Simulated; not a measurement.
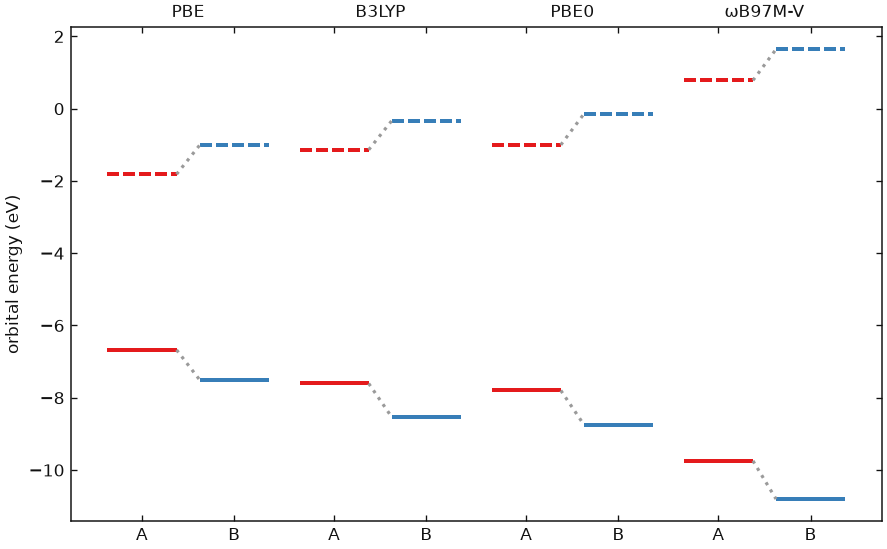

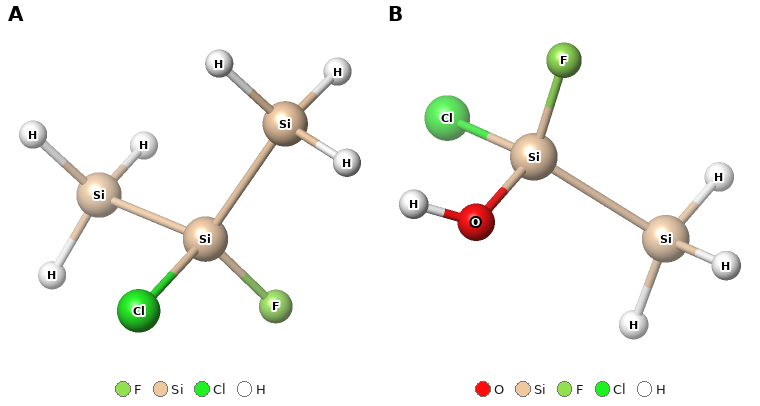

One change: A, Si₃H₆ClF (SMILES F[Si]([SiH3])([SiH3])Cl), becomes B, Si₂H₄OClF (SMILES O[Si@@](F)([SiH3])Cl). SiH₃ on Si is replaced by OH. HOMO (solid) and LUMO (dashed) computed in def2-TZVPP at PBE0-D4/def2-TZVP geometries, both minima by their frequencies, gas phase. Empty levels above zero depend strongly on the basis.

**What does the change do to HOMO and LUMO?**

PBE: the HOMO falls by 0.83 eV, the LUMO rises by 0.80 eV, and the separation goes from 4.86 to 6.49 eV. B3LYP: the HOMO falls by 0.93 eV, the LUMO rises by 0.81 eV, and the separation goes from 6.47 to 8.20 eV. PBE0: the HOMO falls by 0.95 eV, the LUMO rises by 0.86 eV, and the separation goes from 6.80 to 8.60 eV. ωB97M-V: the HOMO falls by 1.06 eV, the LUMO rises by 0.86 eV, and the separation goes from 10.53 to 12.45 eV.

**Do the functionals agree on the effect?**

They agree on the direction for both levels; the HOMO shift lies between −1.06 and −0.83 eV and the LUMO shift between 0.80 and 0.86 eV, while the separations themselves differ by up to 6.0 eV between functionals.
